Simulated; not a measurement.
## Ta3Ag: single-point calculation

System: Ta3Ag (P6₃/mmc, 8 atoms in the cell).
Method: DFT, PBE, plane waves, PAW, no spin polarisation.

The structure was made by swapping elements on the sites of another compound; it need not be a known phase. Figures and captions count atoms from 1; the log counts them from 0 in places.

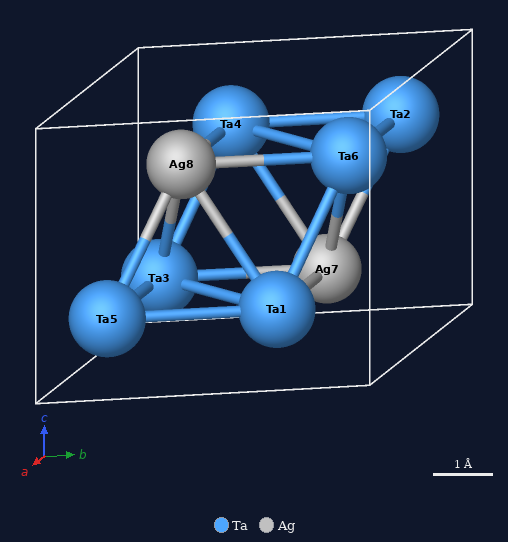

The structure (ball-and-stick view of the cell of the calculation, seen slightly off an axis; atoms are numbered from 1 in the order of the input).

**Input**
```yaml
crystal:
  lattice:
    - [5.8650565716, 0.0, 0.0]
    - [-2.9325282858, 5.0792879856, 0.0]
    - [0.0, 0.0, 4.8635920489]
  atoms:
    - { symbol: Ta, position: [0.8359139058, 0.6718278117, 0.25] }
    - { symbol: Ta, position: [0.1640860942, 0.8359139058, 0.75] }
    - { symbol: Ta, position: [0.3281721883, 0.1640860942, 0.25] }
    - { symbol: Ta, position: [0.1640860942, 0.3281721883, 0.75] }
    - { symbol: Ta, position: [0.8359139058, 0.1640860942, 0.25] }
    - { symbol: Ta, position: [0.6718278117, 0.8359139058, 0.75] }
    - { symbol: Ag, position: [0.3333333333, 0.6666666667, 0.25] }
    - { symbol: Ag, position: [0.6666666667, 0.3333333333, 0.75] }
basis:
  ecutwfc: 420
kpoints:
  mp_grid: { grid: [6, 6, 8] }
hamiltonian:
  xc: pbe
scf:
  occupations: { method: gaussian, width: 0.1 }
  algorithm: density_mixing
output:
  forces: true
  eigenvalues: true
  stress: true
```

Launch command:
```bash
dft run input.yaml --threads 1 --pin off --max-ram 2560MiB --backend cpu --events-out ev --progress --plain --runs-dir out
```

**What the program printed**
```
Engine: dft, x86_64-unknown-linux-gnu
Pseudopotentials: kind: paw
Pseudopotential: Ta, paw, valence charge 13, recommended cutoff 420 eV (normal), Ta.paw
Pseudopotential: Ag, paw, valence charge 19, recommended cutoff 420 eV (normal), Ag.paw
Functional definition: PBE
  parameter kappa = 0.804
  parameter beta = 0.06672455060314922
  exchange = pbe_x(kappa = kappa, mu = beta*pi^2/3)
  correlation = pbe_c(beta = beta)
Crystal: 8 atoms, lattice volume = 144.888 Å³
Basis set: ecut = 420 eV, 2813 PW (Γ), exchange–correlation on 80×80×72 points (8 copies of the dense FFT grid, shifted against one another)
Bands: 70, of which v1, the nominal top of the filled ones, is band 58 counted from 1 (57 counted from 0)
Symmetry: 24 space group operations
Space group: P63/mmc (ITA 194), of the structure as read, at distance tolerance 5.3e-5 Å
k-points: 35 of 288
Non-local potential: Ta, projectors of the file, l = 0: 3, l = 1: 2, l = 2: 2, l = 3: 1
Non-local potential: Ag, projectors of the file, l = 0: 3, l = 1: 2, l = 2: 2, l = 3: 1
PAW form: soft (Blöchl's): semilocal exchange-correlation on the pseudo side does not see the compensation charge
PAW one-centre angular grid: Ta, 590 points (default); XC on 64 Gauss nodes
PAW one-centre angular grid: Ag, 590 points (default); XC on 64 Gauss nodes
Initial density: superposition of atomic densities (neutral atoms: chi_scale 0, normalization atom), corrected by the library's trained network
Initial wavefunctions: pseudopotential atomic-orbital guess
Functional: x = pbe(κ = 0.804, μ = 0.2195149727645171), c = pbe(β = 0.06672455060314922)
SCF iter   1: F=—  HF=-74772.200534 eV  |F-HF|=—  |Δ(HF+E_count)|=         —  Δρ=6.27e-3  dr2=9.48e-2  ethr=1.77e-3  ⟨swp⟩=4.7  Hψ=7840  notcnv=0  defer=1
preconditioner: auto → Kerker (q_TF=auto, 2.629 Å⁻¹)  [metal: Δε(μ)=0.024 eV  Ē_g=5.339 eV  σ=0.100 eV  W_gap=0.14  n_scr=46 (ndim 8)  ℏωp=22.2 eV  f_vac=0.000  D(μ)=7.91/eV (n_scr^D=70)]
SCF iter   2: F=—  HF=-74772.189523 eV  |F-HF|=—  |Δ(HF+E_count)|=   1.10e-2  Δρ=3.23e-3  dr2=3.07e-2  ethr=8.18e-5  ⟨swp⟩=2.0  Hψ=3134  notcnv=0  defer=4
SCF iter   3: F=—  HF=-74772.182980 eV  |F-HF|=—  |Δ(HF+E_count)|=   6.54e-3  Δρ=8.77e-4  dr2=1.77e-3  ethr=2.64e-5  ⟨swp⟩=2.0  Hψ=2885  notcnv=0  defer=4
SCF iter   4: F=—  HF=-74772.182605 eV  |F-HF|=—  |Δ(HF+E_count)|=   3.74e-4  Δρ=2.63e-4  dr2=8.08e-5  ethr=1.53e-6  ⟨swp⟩=2.0  Hψ=3179  notcnv=0  defer=4
SCF iter   5: F=—  HF=-74772.182591 eV  |F-HF|=—  |Δ(HF+E_count)|=   1.39e-5  Δρ=3.81e-5  dr2=1.91e-6  ethr=6.96e-8  ⟨swp⟩=2.0  Hψ=3056  notcnv=0  defer=4
SCF iter   6: F=-74772.182591 eV  HF=-74772.182591 eV  |F-HF|=1.49e-8  |Δ(HF+E_count)|=   2.76e-7  Δρ=7.19e-6  dr2=6.73e-8  ethr=8.62e-11  ⟨swp⟩=8.2  Hψ=11671  notcnv=0
SCF 1 converged in 6 iterations: F = -74772.182591 eV  dr2 = 6.73e-8
  greatest PAW one-centre occupation: 1.001 electrons in one spin orbital (limit 2), on the Ag atom at site 7 (counted from 0), in its partial waves of l = 0
```

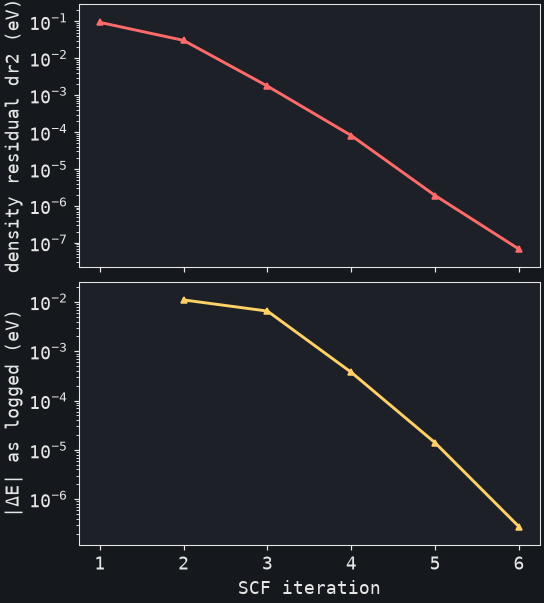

Convergence of the self-consistent field: density residual dr2 and size of the energy change against the SCF iteration. The residual falls at every step.

```
SCF converged after 6 iterations
Free energy (F): -74772.182591 eV
Harris-Foulkes:  -74772.182591 eV  (|F-HF|=1.49e-8)
Internal energy: -74772.143327 eV  (E = F + TS)
E sigma→0 (E₀):  -74772.162959 eV
Entropy (-TS):   -0.039264 eV (-4.908 meV/atom)
Fermi energy:    18.414885 eV
--- Per-component energies (eV) ---
  E_band       = -1128.608983
  E_kinetic    = 3242.604284
  E_local      = -8300.510183  (includes V_loc(G=0)·N_el)
  E_nonlocal   = 241.226289
  E_hartree    = 3435.294584
  E_xc         = -1680.148647
  E_vxc        = -1693.883385  (∫ρ·V_xc dr)
  E_paw        = -58176.117911  (= ΣΔE_a)
  E_vpaw       = -1488.632416  (= ΣTr[D̂ρ^β])
  E_aug_tail   = 0.001598  (compensation charges beyond the density's cutoff)
  E_ewald      = -13534.493340
  E_smearing   = -0.039264  (= −TS)
  E_closure    = 0.000000  (closes the sum)
  Σ components = -74772.182591   (vs F -74772.182591, Δ=0.00e0)
--- Forces (eV/Å), atoms counted from 1 ---
  atom   1  Ta    -0.00000000     0.00020195    -0.00000000
  atom   2  Ta    -0.00017489     0.00010098    -0.00000000
  atom   3  Ta    -0.00017489    -0.00010098     0.00000000
  atom   4  Ta     0.00000000    -0.00020195     0.00000000
  atom   5  Ta     0.00017489    -0.00010098     0.00000000
  atom   6  Ta     0.00017489     0.00010098    -0.00000000
  atom   7  Ag    -0.00000000    -0.00000000     0.00000000
  atom   8  Ag     0.00000000     0.00000000    -0.00000000
  max |Σ_I F_I| component: 2.30e-18 eV/Å
--- Stress (GPa, compression-positive) ---
       -0.001582      -0.000000       0.000000
       -0.000000      -0.001582      -0.000000
        0.000000      -0.000000       0.006105
  P = ⅓ Tr σ = 0.0010 GPa (0.010 kbar)
--- Band table (eV; the first three rows and the last of 35) ---
  k-point 0: bands = ["-74.1819", "-74.1819", "-49.2893", "-49.2205", "-49.2157", "-49.2157", "-49.1819", "-49.1819", "-37.6308", "-37.6308", "-37.6302", "-37.6302", "-37.6173", "-37.6167", "-16.3136", "-16.1949", "-16.1330", "-15.9931", "-15.9931", "-15.9402", "-15.9402", "-15.8935", "-15.8935", "-15.6698", "-15.5189", "-15.5189", "-15.4271", "-15.4143", "-15.3860", "-15.3860", "-15.3781", "-15.3781", "10.1292", "12.4084", "12.6290", "12.6290", "12.6931", "12.6931", "12.8537", "12.8537", "12.8813", "13.5246", "13.5246", "13.9223", "14.7764", "15.3488", "15.7390", "15.9249", "15.9249", "16.8586", "16.8586", "17.2129", "17.2129", "17.7919", "17.7919", "17.8883", "18.0858", "18.5142", "18.5431", "18.5431", "18.6436", "19.0058", "19.0058", "21.6764", "21.6764", "21.8777", "21.8777", "22.0535", "22.0535", "22.2060"]
  k-point 1: bands = ["-74.1819", "-74.1819", "-49.2867", "-49.2231", "-49.2145", "-49.2145", "-49.1832", "-49.1832", "-37.6308", "-37.6308", "-37.6302", "-37.6302", "-37.6173", "-37.6167", "-16.3105", "-16.2136", "-16.0926", "-16.0411", "-16.0411", "-15.9608", "-15.9608", "-15.8274", "-15.8274", "-15.6608", "-15.5153", "-15.5153", "-15.4416", "-15.4365", "-15.3866", "-15.3866", "-15.3768", "-15.3768", "10.2750", "12.4091", "12.5302", "12.5302", "12.6400", "12.6400", "12.9181", "13.0178", "13.0178", "13.4825", "13.4825", "13.7052", "15.1259", "15.1852", "15.5522", "16.0529", "16.0529", "16.8179", "16.8179", "17.0680", "17.0680", "17.3805", "17.7566", "17.7566", "18.3008", "18.7807", "18.8272", "18.8979", "18.8979", "18.9638", "18.9638", "21.6154", "21.6154", "21.6689", "21.6689", "21.9686", "22.1889", "22.1889"]
  k-point 2: bands = ["-74.1819", "-74.1819", "-49.2793", "-49.2306", "-49.2108", "-49.2108", "-49.1869", "-49.1869", "-37.6308", "-37.6308", "-37.6303", "-37.6303", "-37.6172", "-37.6167", "-16.3017", "-16.2370", "-16.0930", "-16.0930", "-16.0100", "-16.0100", "-16.0071", "-15.7251", "-15.7251", "-15.6350", "-15.5186", "-15.5118", "-15.5118", "-15.4634", "-15.3881", "-15.3881", "-15.3762", "-15.3762", "10.6927", "12.3884", "12.3884", "12.3998", "12.6481", "12.6481", "13.0187", "13.1718", "13.1718", "13.3753", "13.3753", "13.4689", "14.6172", "14.9476", "16.0201", "16.3679", "16.3679", "16.6653", "16.6653", "17.0465", "17.0465", "17.0465", "17.6546", "17.6546", "17.9247", "18.8894", "18.8894", "19.1868", "19.4874", "19.4874", "19.6309", "21.3028", "21.3028", "21.4022", "21.5377", "21.5377", "22.1475", "22.1475"]
  k-point 34: bands = ["-74.1819", "-74.1819", "-49.2325", "-49.2325", "-49.2216", "-49.2216", "-49.1988", "-49.1988", "-37.6304", "-37.6304", "-37.6304", "-37.6304", "-37.6169", "-37.6169", "-16.0622", "-16.0622", "-16.0363", "-16.0363", "-16.0320", "-16.0320", "-15.7272", "-15.7272", "-15.7206", "-15.7206", "-15.6162", "-15.6162", "-15.5808", "-15.5808", "-15.4865", "-15.4865", "-15.4637", "-15.4637", "12.9144", "12.9144", "12.9474", "12.9474", "13.0898", "13.0898", "13.2036", "13.2036", "13.2248", "13.2248", "14.2209", "14.2209", "14.3944", "14.3944", "14.8935", "14.8935", "16.1773", "16.1773", "16.8770", "16.8770", "16.9903", "16.9903", "17.3395", "17.3395", "17.6871", "17.6871", "18.2265", "18.2265", "19.2944", "19.2944", "19.7610", "19.7610", "20.7329", "20.7329", "20.9419", "20.9419", "21.8595", "21.8595"]
```

**Results in brief**

| quantity | value |
| --- | --- |
| outcome | converged |
| space group (tolerance 0.01 Å) | P6₃/mmc (194) |
| electrons treated | 116 |
| free energy | −74772.1826 eV |
| Fermi energy | 18.415 eV |
| gap on the k-point mesh | none (metallic) |
| pressure | 0.00 GPa |
| largest force (length of the vector) | under 0.001 eV/Å |
| hardware | 1 thread of Intel Xeon @ 2.50GHz (Skylake/Cascade Lake), 192 GiB of memory available, shared host |
| wall time | 17 s |
| peak memory | 0.62 GiB |

**Remarks**

Settings chosen away from the usual ones: scf.algorithm set to density_mixing. Spin–orbit coupling is left out, which matters for Ta.
